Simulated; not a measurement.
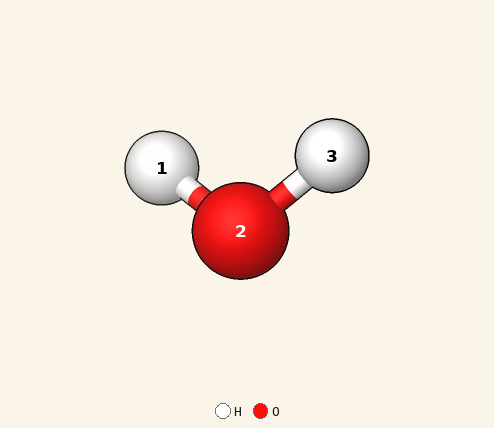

Computed geometry: PBE0-D4/def2-TZVP optimisation.

Estimate the angles H1–O2–H3.

| angle | degrees |
| --- | --- |
| H1–O2–H3 | 105.1 |

Cost: the PBE0-D4/def2-TZVP relaxation behind this (3 atoms in its input) took 0.7 s of wall time on 4 threads of Arm Neoverse V2. The host was shared, and the program was a development build.
